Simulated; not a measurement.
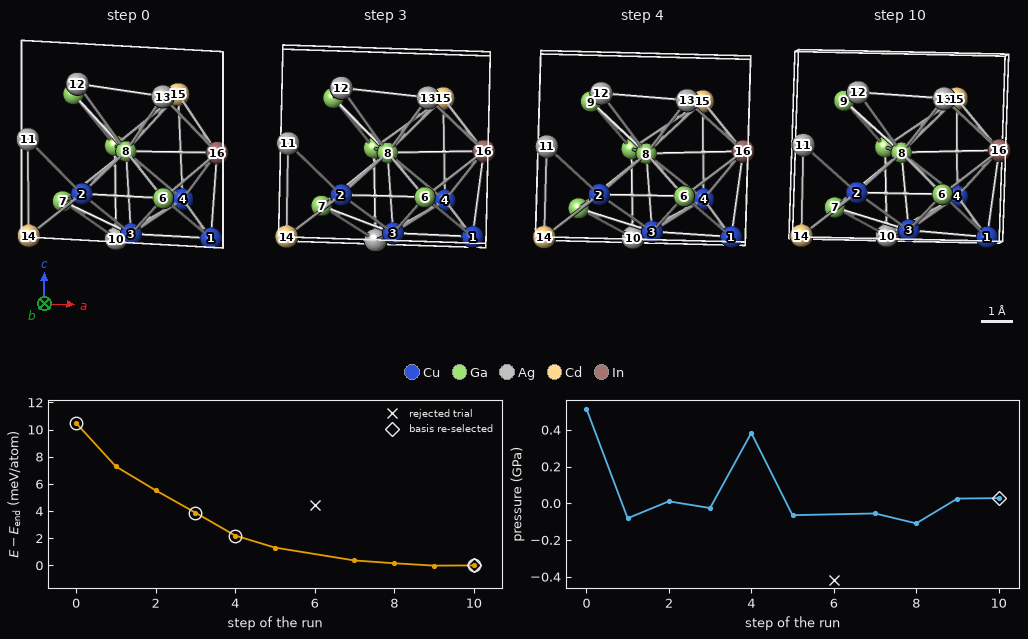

Frames of a relaxation of solid Cd$_{2}$InGa$_{5}$Cu$_{4}$Ag$_{4}$ (a generated structure, set up in P1) (coarse preliminary run), marked on the history of the run. A ball-and-stick model of the cell of the calculation, seen along the b axis.

Case: elements placed on the bcc lattice at random, relaxed further on a centred mesh.

All numbers below come from DFT PBE, scalar-relativistic, plane waves, PAW. Settings: plane-wave cutoff 420 eV; k-point mesh 3 × 3 × 3; occupations gaussian; smearing width 0.1 eV; no spin polarisation; cell and atoms relaxed; force threshold 0.04 eV/Å; at most 25 steps.

Describe the path.

Answer. A Ga atom moves most relative to the cell: 0.20 Å roughly along [0 −1 −1]. Largest moves by element: Ga 0.20 Å, Cu 0.14 Å, Ag 0.14 Å, In 0.08 Å, Cd 0.07 Å. The drawn cell changes as follows: a 6.574 → 6.842 Å (+4.1 %), b 6.591 → 6.621 Å (+0.4 %), c 6.388 → 6.091 Å (−4.6 %), α 87.6° → 88.7°, β 93.1° → 89.3°, γ 86.4° → 88.5°; the volume changes by +0.1 %. Near-neighbour distances that change, for instance: Cu–Ga 2.817 → 3.173 Å, Cu–Cu 2.734 → 3.057 Å, Ga–Ga 2.921 → 2.631 Å, Ag–Ga 3.210 → 2.940 Å. The space group stays P1 (No. 1). After 8 accepted moves (10 points after the start) the energy has fallen by 10.5 meV per atom. The largest force component goes from 0.17 to 0.025 eV/Å. Pressure: 0.51 GPa at the start and 0.03 GPa at the end. The line search rejected the trial step at point 6 of the run. The SCF was repeated once at an unchanged geometry on a basis and grid sized afresh for the cell, which shifted the energy by less than 0.05 meV per atom at most. From step 0 to 3: a Ga atom moves most (0.12 Å), volume +0.3 %, energy −6.6 meV per atom. From step 3 to 4: a Ga atom moves most (0.09 Å), volume −0.8 %, energy −1.7 meV per atom. From step 4 to 10: a Ga atom moves most (0.07 Å), volume +0.5 %, energy −2.2 meV per atom.

| step | E − E(0), meV/atom | largest force component, eV/Å | pressure, GPa | volume, Å³/atom | note |
| --- | --- | --- | --- | --- | --- |
| 0 | 0.00 | 0.1716 | 0.51 | 17.224 |  |
| 1 | -3.20 | 0.0824 | -0.08 | 17.352 |  |
| 2 | -4.96 | 0.0893 | 0.01 | 17.307 |  |
| 3 | -6.60 | 0.0849 | -0.03 | 17.278 |  |
| 4 | -8.29 | 0.1739 | 0.38 | 17.144 |  |
| 5 | -9.18 | 0.1577 | -0.06 | 17.248 |  |
| 6 | -6.02 | 0.1007 | -0.42 | 17.391 | rejected |
| 7 | -10.12 | 0.0618 | -0.05 | 17.262 |  |
| 8 | -10.33 | 0.0297 | -0.11 | 17.262 |  |
| 9 | -10.51 | 0.0248 | 0.03 | 17.234 |  |
| 10 | -10.49 | 0.0249 | 0.03 | 17.234 | same geometry, new basis |

A run of the PBE cell relaxation behind this (16 atoms in its input) needed 5.2 min on 4 threads of Arm Neoverse V2, with a peak memory of 1.5 GiB. Launch command: `dft run input.yaml --threads 4 --pin off --max-ram 9216MiB --backend cpu --events-out ev --progress --plain --runs-dir out`. The host was shared, and the program was a development build.
